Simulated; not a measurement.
Single-point calculation of GdRu3 (part 1 of 2)

The run: single-point calculation of GdRu3 (Pm-3m, 4 atoms in the cell). Method and program: DFT, PBE, plane waves, PAW, Ueff = 6 eV on Gd f, spin-polarised.

The structure was built on a prototype by a generator; it need not be a known phase. Figures and captions count atoms from 1; the log counts them from 0 in places.

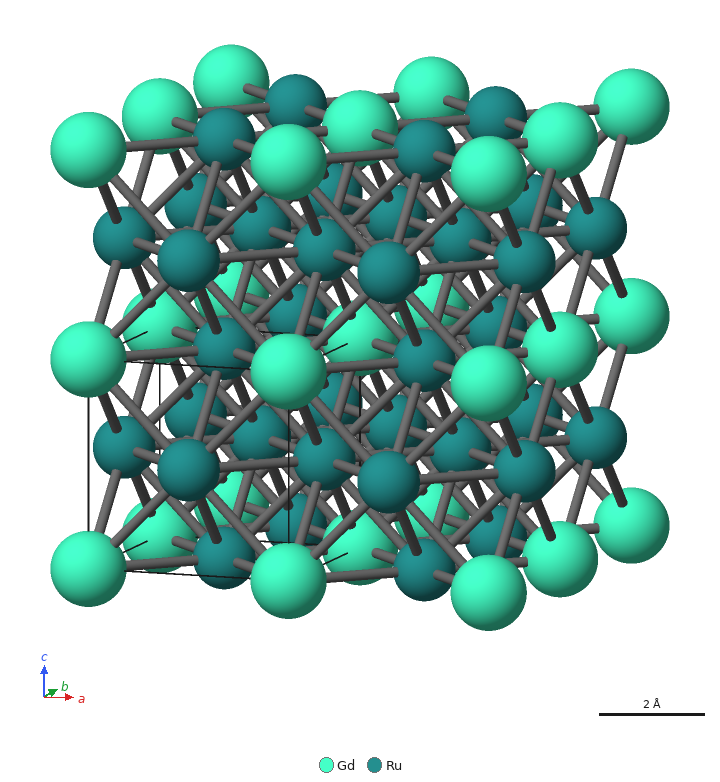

The input geometry (ball-and-stick view of the cell of the calculation, repeated 2 × 2 × 2, seen slightly off an axis). An atom can appear more than once, as a periodic image. Near neighbours in the periodic cell (some may lie outside the picture): Gd has 12 Ru at 2.88 Å; Ru has 4 Gd at 2.88 Å and 8 Ru at 2.88 Å.

**Input file**
```yaml
crystal:
  lattice:
    - [4.0683811762, 0.0, 0.0]
    - [0.0, 4.0683811762, 0.0]
    - [0.0, 0.0, 4.0683811762]
  atoms:
    - { symbol: Gd, position: [0.0, 0.0, 0.0], spin: -2.0 }
    - { symbol: Ru, position: [0.0, 0.5, 0.5], spin: -0.5 }
    - { symbol: Ru, position: [0.5, 0.5, 0.0], spin: -0.5 }
    - { symbol: Ru, position: [0.5, 0.0, 0.5], spin: 4.0 }
basis:
  ecutwfc: 420
  ecutrho_ratio: 4
kpoints:
  mp_grid: { grid: [8, 8, 8] }
hamiltonian:
  xc: pbe
  hubbard: { sites: [{ species: Gd, l: f, u_eff: 6.0 }] }
scf:
  occupations: { method: gaussian, width: 0.05 }
output:
  forces: true
  stress: true
  write_density: true
  write_potential: true
  elf: true
  volumetric_format: npy
magnetization:
  spin_polarized: true
```

Machine: 2 threads of Arm Neoverse V2, 24 GiB of memory available, shared host.

Launched with:
```bash
dft run input.yaml --threads 2 --pin off --max-ram 2662MiB --backend cpu --events-out ev --progress --plain --runs-dir out
```

**What the program printed**
```
Warning: where an SCF of this run starts from atoms to list the orders of its open shells, Gd (site 0, from 0) starts with -6.64 μB on its 4f shell, in the place of the -2.00 μB that the deck gives it: an open f shell starts with all that it can hold by Hund's first rule. To start from spheres of the given moment, type scf.initial_density.shell_occupations: []
Gd: projections on atomic orbitals take those of the free atom [Kr 4d10] 4f7 5s2 5p6 5d1 6s2, of charge +0.00 (hamiltonian.pseudopotentials.projection_atoms); the dataset's partial waves leave at most 2.5e-4 of an orbital's norm unspanned inside its sphere
Ru: projections on atomic orbitals take those of the free atom [Ar 3d10] 4s2 4p6 4d7 5s1, of charge +0.00 (hamiltonian.pseudopotentials.projection_atoms); the dataset's partial waves leave at most 8.1e-6 of an orbital's norm unspanned inside its sphere
Engine: dft, aarch64-unknown-linux-gnu
Pseudopotentials: kind: paw
Pseudopotential: Gd, paw, valence charge 18, recommended cutoff 420 eV (normal), Gd.paw
Pseudopotential: Ru, paw, valence charge 16, recommended cutoff 420 eV (normal), Ru.paw
Functional definition: PBE
  parameter kappa = 0.804
  parameter beta = 0.06672455060314922
  exchange = pbe_x(kappa = kappa, mu = beta*pi^2/3)
  correlation = pbe_c(beta = beta)
Crystal: 4 atoms, lattice volume = 67.339 Å³
Basis set: ecut = 420 eV, 1357 PW (Γ), exchange–correlation on 60×60×60 points (8 copies of the dense FFT grid, shifted against one another)
Bands: 44, of which v1, the nominal top of the filled ones, is band 33 counted from 1 (32 counted from 0)
Symmetry: 16 space group operations
Space group: P4/mmm (ITA 123), of the structure as read, at distance tolerance 4.1e-5 Å
Magnetic group: BNS 123.339 (UNI 999), of the structure as read, at distance tolerance 4.1e-5 Å
k-points: 75 of 512
Non-local potential: Gd, projectors of the file, l = 0: 3, l = 1: 2, l = 2: 2, l = 3: 3
Non-local potential: Ru, projectors of the file, l = 0: 3, l = 1: 2, l = 2: 2, l = 3: 1
PAW form: soft (Blöchl's): semilocal exchange-correlation on the pseudo side does not see the compensation charge
PAW one-centre angular grid: Gd, 590 points (default); XC on 64 Gauss nodes
PAW one-centre angular grid: Ru, 590 points (default); XC on 64 Gauss nodes
Initial density: superposition of atomic densities (chi_scale 0.1, normalization cell, long waves kept (reshape's long-wave potential 0.00 eV rms))
Starting moments: Σ|m| = 7 μB on 4 of 4 sites
Initial wavefunctions: pseudopotential atomic-orbital guess
Functional: x = pbe(κ = 0.804, μ = 0.2195149727645171), c = pbe(β = 0.06672455060314922)
SCF iter   1: F=—  HF=-26969.257113 eV  |F-HF|=—  |Δ(HF+E_count)|=         —  Δρ=1.17e-1 (↑1.17e-1 ↓1.02e-1)  dr2=5.05e1  dr2_m=9.25e-1  M=-5.356 μB ∫|m|=8.872 μB  β_m=0.30  ethr=3.10e-3  ⟨swp⟩=5.4  Hψ=21379  notcnv=0  defer=11
Mixer restart at iter 1: flushing history
preconditioner: auto → Kerker (q_TF=auto, 2.719 Å⁻¹)  [metal: Δε(μ)=0.008 eV  Ē_g=8.045 eV  σ=0.050 eV  W_gap=0.09  n_scr=26 (ndim 8)  ℏωp=28.6 eV  f_vac=0.000  D(μ)=5.48/eV (n_scr^D=80)]
spin=Collinear: Kerker preconditioning applied to the charge; magnetization (m = ρ↑ − ρ↓) channel mixes plain (no charge-response kernel on spin).
SCF iter   2: F=—  HF=-26964.939885 eV  |F-HF|=—  |Δ(HF+E_count)|=    4.32e0  Δρ=6.04e-2 (↑6.04e-2 ↓4.95e-2)  dr2=9.38e0  dr2_m=5.90e-1  M=-5.568 μB ∫|m|=8.676 μB  β_m=0.44  ethr=3.10e-3  ⟨swp⟩=3.2  Hψ=14053  notcnv=0  defer=606
SCF iter   3: F=—  HF=-26965.810178 eV  |F-HF|=—  |Δ(HF+E_count)|=   8.70e-1  Δρ=2.85e-2 (↑2.46e-2 ↓2.85e-2)  dr2=3.68e-1  dr2_m=3.41e-1  M=-5.963 μB ∫|m|=8.278 μB  β_m=0.61  ethr=3.10e-3  ⟨swp⟩=3.6  Hψ=12477  notcnv=0  defer=611
SCF iter   4: F=—  HF=-26966.667027 eV  |F-HF|=—  |Δ(HF+E_count)|=   8.57e-1  Δρ=2.25e-2 (↑2.25e-2 ↓5.57e-3)  dr2=4.99e-1  dr2_m=8.45e-2  M=-5.992 μB ∫|m|=8.241 μB  β_m=0.75  ethr=5.58e-4  ⟨swp⟩=2.5  Hψ=11632  notcnv=0  defer=800
SCF iter   5: F=—  HF=-26967.043819 eV  |F-HF|=—  |Δ(HF+E_count)|=   3.77e-1  Δρ=3.01e-2 (↑1.09e-2 ↓3.01e-2)  dr2=2.19e0  dr2_m=6.84e-2  M=-6.252 μB ∫|m|=8.035 μB  β_m=0.60  ethr=5.58e-4  ⟨swp⟩=2.5  Hψ=10283  notcnv=0  defer=808  recentre
SCF iter   6: F=—  HF=-26966.922965 eV  |F-HF|=—  |Δ(HF+E_count)|=   1.21e-1  Δρ=6.02e-3 (↑6.02e-3 ↓4.59e-3)  dr2=1.28e-2  dr2_m=1.45e-2  M=-6.161 μB ∫|m|=8.132 μB  β_m=0.80  ethr=5.58e-4  ⟨swp⟩=2.3  Hψ=10646  notcnv=0  defer=806
SCF iter   7: F=—  HF=-26966.936404 eV  |F-HF|=—  |Δ(HF+E_count)|=   1.34e-2  Δρ=3.67e-3 (↑1.65e-3 ↓3.67e-3)  dr2=1.02e-2  dr2_m=3.79e-3  M=-6.142 μB ∫|m|=8.159 μB  β_m=0.90  ethr=1.93e-5  ⟨swp⟩=2.0  Hψ=12537  notcnv=0  defer=810
SCF iter   8: F=—  HF=-26966.939131 eV  |F-HF|=—  |Δ(HF+E_count)|=   2.73e-3  Δρ=1.27e-3 (↑1.03e-3 ↓1.27e-3)  dr2=3.47e-4  dr2_m=7.72e-4  M=-6.106 μB ∫|m|=8.196 μB  β_m=0.95  ethr=1.54e-5  ⟨swp⟩=1.7  Hψ=7845  notcnv=0  defer=810
SCF iter   9: F=—  HF=-26966.939851 eV  |F-HF|=—  |Δ(HF+E_count)|=   7.21e-4  Δρ=4.00e-4 (↑2.92e-4 ↓4.00e-4)  dr2=1.48e-4  dr2_m=5.11e-5  M=-6.075 μB ∫|m|=8.228 μB  β_m=0.97  ethr=5.26e-7  ⟨swp⟩=2.1  Hψ=11556  notcnv=0  defer=810
SCF iter  10: F=—  HF=-26966.939893 eV  |F-HF|=—  |Δ(HF+E_count)|=   4.15e-5  Δρ=1.42e-4 (↑1.32e-4 ↓1.42e-4)  dr2=3.30e-5  dr2_m=6.28e-6  M=-6.065 μB ∫|m|=8.238 μB  β_m=0.99  ethr=2.25e-7  ⟨swp⟩=2.0  Hψ=10210  notcnv=0  defer=809
SCF iter  11: F=—  HF=-26966.939898 eV  |F-HF|=—  |Δ(HF+E_count)|=   4.71e-6  Δρ=6.07e-5 (↑6.07e-5 ↓4.49e-5)  dr2=1.06e-6  dr2_m=1.43e-6  M=-6.061 μB ∫|m|=8.243 μB  β_m=0.99  ethr=5.00e-8  ⟨swp⟩=2.3  Hψ=9893  notcnv=0  defer=809
SCF iter  12: F=—  HF=-26966.939899 eV  |F-HF|=—  |Δ(HF+E_count)|=   1.24e-6  Δρ=3.18e-5 (↑1.78e-5 ↓3.18e-5)  dr2=3.58e-7  dr2_m=3.30e-7  M=-6.059 μB ∫|m|=8.245 μB  β_m=1.00  ethr=1.61e-9  ⟨swp⟩=2.1  Hψ=11491  notcnv=0  defer=809
SCF iter  13: F=—  HF=-26966.939899 eV  |F-HF|=—  |Δ(HF+E_count)|=   1.24e-7  Δρ=1.51e-5 (↑1.51e-5 ↓1.00e-5)  dr2=7.05e-8  dr2_m=8.80e-8  M=-6.058 μB ∫|m|=8.246 μB  β_m=1.00  ethr=1.52e-10  ⟨swp⟩=14.3  Hψ=53098  notcnv=0
SCF iter  14: F=-26966.939899 eV  HF=-26966.939899 eV  |F-HF|=3.87e-8  |Δ(HF+E_count)|=   3.55e-8  Δρ=6.55e-6 (↑6.55e-6 ↓6.10e-6)  dr2=4.43e-8  dr2_m=1.74e-8  M=-6.058 μB ∫|m|=8.247 μB  ethr=1.07e-10  ⟨swp⟩=8.4  Hψ=39099  notcnv=0
SCF 1 converged in 14 iterations: F = -26966.939899 eV  dr2 = 4.43e-8
  greatest PAW one-centre occupation: 0.999 electrons in one spin orbital (limit 2), on the Gd atom at site 0 (counted from 0), in its partial waves of l = 0
```

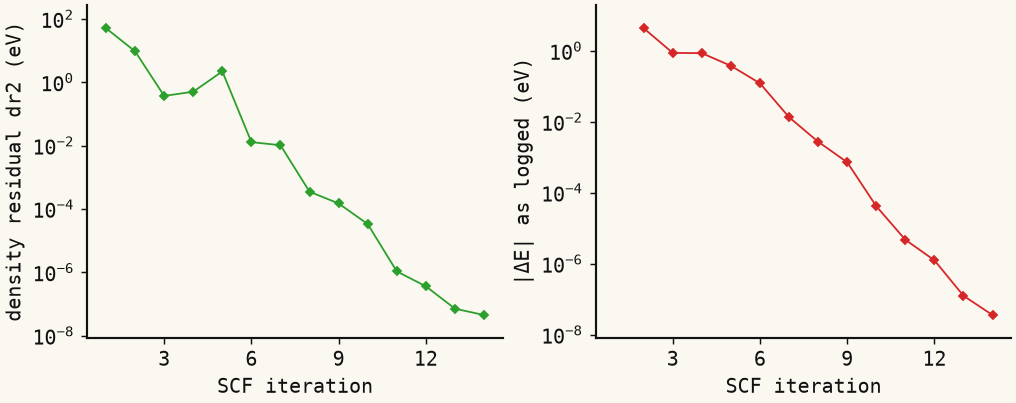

Convergence of the self-consistent field: density residual dr2 and size of the energy change against the SCF iteration. The residual comes down, with one marked jump up, by a factor of about 4, at step 5.

```
SCF converged after 14 iterations
Magnetization: -6.0579 μB (29.9711 up, 36.0289 down)
Absolute magnetization: 8.2469 μB (∫|ρ↑−ρ↓|, with the PAW one-centre terms)
Spin contamination: 0.9631 ħ² per cell (⟨S²⟩ above its minimum at these occupations)
Per-site moments (μB) at R_I (Å): [(-7.025920515284285, 1.186671716233873), (0.35718786522735213, 1.186671716233873), (0.35718786522735274, 1.186671716233873), (0.35708813692398933, 1.186671716233873)]
Free energy (F): -26966.939899 eV
Harris-Foulkes:  -26966.939899 eV  (|F-HF|=3.87e-8)
Internal energy: -26966.932889 eV  (E = F + TS)
E sigma→0 (E₀):  -26966.936394 eV
Entropy (-TS):   -0.007010 eV (-1.752 meV/atom)
Fermi energy:    19.485221 eV
--- Per-component energies (eV) ---
  E_band       = -202.221101
  E_kinetic    = 1956.201556
  E_local      = -5798.196306  (includes V_loc(G=0)·N_el)
  E_nonlocal   = 1319.143568
  E_hartree    = 2042.219483
  E_xc         = -806.561143
  E_vxc        = -972.565560  (∫ρ·V_xc dr)
  E_hubbard    = 0.195339  (on-site DFT+U / exact-exchange correction)
  E_vhub       = -20.735232  (the Hubbard potential's part of the band-sum identity)
  E_paw        = -16831.992153  (= ΣΔE_a)
  E_vpaw       = -770.505233  (= ΣTr[D̂ρ^β])
  E_aug_tail   = -0.000549  (compensation charges beyond the density's cutoff)
  E_ewald      = -8847.942684
  E_smearing   = -0.007010  (= −TS)
  E_closure    = 0.000000  (closes the sum)
  Σ components = -26966.939899   (vs F -26966.939899, Δ=0.00e0)
--- Forces (eV/Å), atoms counted from 1 ---
  atom   1  Gd    -0.00000000     0.00000000    -0.00000000
  atom   2  Ru     0.00000000     0.00000000     0.00000000
  atom   3  Ru     0.00000000     0.00000000     0.00000000
  atom   4  Ru     0.00000000     0.00000000     0.00000000
  max |Σ_I F_I| component: 6.39e-29 eV/Å
--- Stress (GPa, compression-positive) ---
       -0.082722       0.000000       0.000000
        0.000000      -0.083485       0.000000
        0.000000       0.000000      -0.082722
  P = ⅓ Tr σ = -0.0830 GPa (-0.830 kbar)
--- Band table (eV; the first three rows and the last of 150) ---
  k-point 0 ↑: bands = ["-52.6730", "-52.5995", "-52.5994", "-22.8575", "-22.8575", "-22.8574", "-22.5768", "-22.5767", "-22.5767", "-22.4939", "-22.4939", "-22.4938", "-20.9343", "0.7081", "0.7081", "0.7081", "13.5070", "15.0401", "15.0401", "15.1778", "15.5645", "15.5645", "15.5645", "18.3537", "18.3537", "18.3538", "19.8820", "19.8821", "20.8936", "21.3654", "21.3655", "21.3655", "23.6263", "23.6263", "23.6263", "24.3718", "24.3719", "24.3719", "24.4782", "25.0402", "25.0402", "25.0402", "25.1551", "25.1551"]
```

Cost: the run behind this (4 atoms in its input) took 30 s of wall time on 2 threads of Arm Neoverse V2. The machine was shared, so the time is rough. The program was a development build.
